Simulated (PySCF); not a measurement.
# Frequency calculation of ZrN$_{2}$

- system: ZrN$_{2}$
- method: UKS-based PBE0, Zr def2-TZVP with ECP28, N def2-TZVP; non-relativistic Hamiltonian with a scalar-relativistic core potential; density fitting (PySCF 2.14.0)

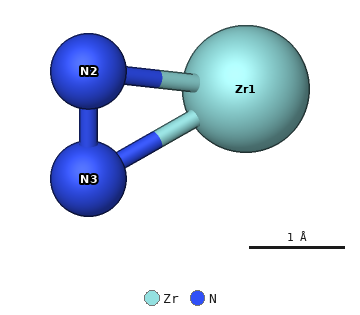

**Figure 1.** The input geometry (ball-and-stick view, seen at a tilt; atoms are numbered from 1 in the order of the input). Sticks mark near contacts. Bond lengths as drawn: N–N 1.21 Å and N–Zr 2.05 Å.

The input:
```python
from pyscf import gto, scf, dft
mol = gto.M(atom='''
Zr     0.000000    -0.000000    -0.464579
N      0.606428    -0.000000     1.491423
N     -0.606428     0.000000     1.491423''',
    basis={'Zr': 'def2-TZVP', 'N': 'def2-TZVP'},
    ecp={'Zr': 'def2-TZVP'},
    charge=0, spin=0)
mf = dft.UKS(mol, xc='PBE0')
mf.grids.atom_grid = (75, 302)
aux = {'Zr': 'def2-universal-JKFIT', 'N': 'def2-universal-JKFIT'}
mf = mf.density_fit(auxbasis=aux)
mf.conv_tol = 1e-09
mf.diis_space = 10
mf.max_cycle = 60
mf.verbose = 4
mf.kernel()
```

The script is an equivalent of the set-up of the self-consistent field. The run itself was carried out by a driver, which started from the orbitals of the step before it where there was one and computed the further properties.

Run on 2 threads of Arm Neoverse V2, 24 GiB of memory available, shared host.

Command:
```bash
OMP_NUM_THREADS=2 python axn.py task.json out
```

Log:
```
init E= -156.359941166208
  alpha nocc = 13  HOMO = -0.184209915248946  LUMO = -0.0846933496931257
  beta  nocc = 13  HOMO = -0.184209909526417  LUMO = -0.0846933496931257
  HOMO = -0.184209909526  LUMO = -0.0846933496931  gap/eV = 2.70798
cycle= 1 E= -156.359941166157  delta_E= 5.09e-11  |g|= 1.09e-05  |ddm|= 1.27e-05
  alpha nocc = 13  HOMO = -0.184208699665381  LUMO = -0.0846928185733447
  beta  nocc = 13  HOMO = -0.184208694577586  LUMO = -0.0846928185733447
  HOMO = -0.184208694578  LUMO = -0.0846928185733  gap/eV = 2.70796
cycle= 2 E= -156.359941165777  delta_E= 3.79e-10  |g|= 2.87e-05  |ddm|= 3.14e-05
  alpha nocc = 13  HOMO = -0.184209892458788  LUMO = -0.0846934622899624
  beta  nocc = 13  HOMO = -0.184209887525553  LUMO = -0.0846934622899624
  HOMO = -0.184209887526  LUMO = -0.08469346229  gap/eV = 2.70798
cycle= 3 E= -156.359941166219  delta_E= -4.42e-10  |g|= 1.48e-06  |ddm|= 2.38e-05
  alpha nocc = 13  HOMO = -0.184209732629252  LUMO = -0.0846933321427201
  beta  nocc = 13  HOMO = -0.184209727923182  LUMO = -0.0846933321427201
  HOMO = -0.184209727923  LUMO = -0.0846933321427  gap/eV = 2.70798
cycle= 4 E= -156.35994116622  delta_E= -9.66e-13  |g|= 4.73e-07  |ddm|= 1.53e-06
  alpha nocc = 13  HOMO = -0.184209734886903  LUMO = -0.0846933240498196
  beta  nocc = 13  HOMO = -0.184209730703374  LUMO = -0.0846933240498196
  HOMO = -0.184209730703  LUMO = -0.0846933240498  gap/eV = 2.70798
Extra cycle  E= -156.359941166219  delta_E= 8.24e-13  |g|= 1.08e-06  |ddm|= 1.15e-06
converged SCF energy = -156.359941166219  <S^2> = 0.95221237  2S+1 = 2.1929089
```

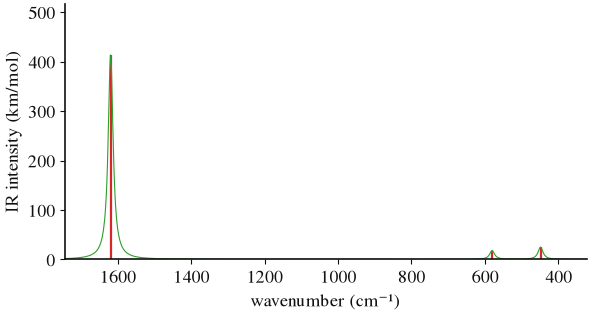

**Figure 2.** Harmonic infrared spectrum, unscaled: sticks (degenerate modes added up, dark ones marked on the axis) with a Lorentzian envelope of 16 cm⁻¹ full width, scaled to the tallest stick. 3 modes from 448 to 1619 cm⁻¹, none imaginary. The strongest line is at 1619 cm⁻¹ (414 km/mol). All modes, in cm⁻¹ (km/mol): 448 (25), 580 (17.9), 1619 (414).

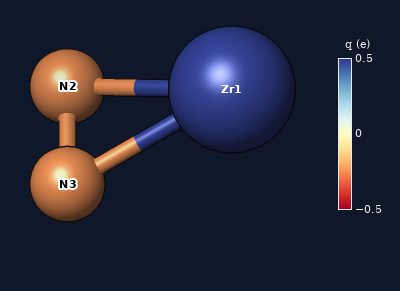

**Figure 3.** Mulliken charges, as the colour of each atom (ball-and-stick view, seen at a tilt; atoms are numbered from 1 in the order of the input). By element: Zr +0.47 and N −0.24 e.

Summary:

- outcome: converged
- total energy: −156.359941 hartree
- ⟨S²⟩: 0.952
- HOMO: −5.01 eV
- LUMO: −2.30 eV
- zero-point energy: 0.006031 hartree
- dipole moment: 4.24 D
- wavenumbers, lowest and highest: 448 and 1619 cm⁻¹
- wall time: 38 s (CPU time 70 s)
- peak memory: 1.1 GiB

Notes:

Checks after the run noted: the SCF density has lower symmetry than the nuclear frame; spin contamination. ⟨S²⟩ is 0.95 against 0.00 for a pure state: the solution is spin-contaminated.
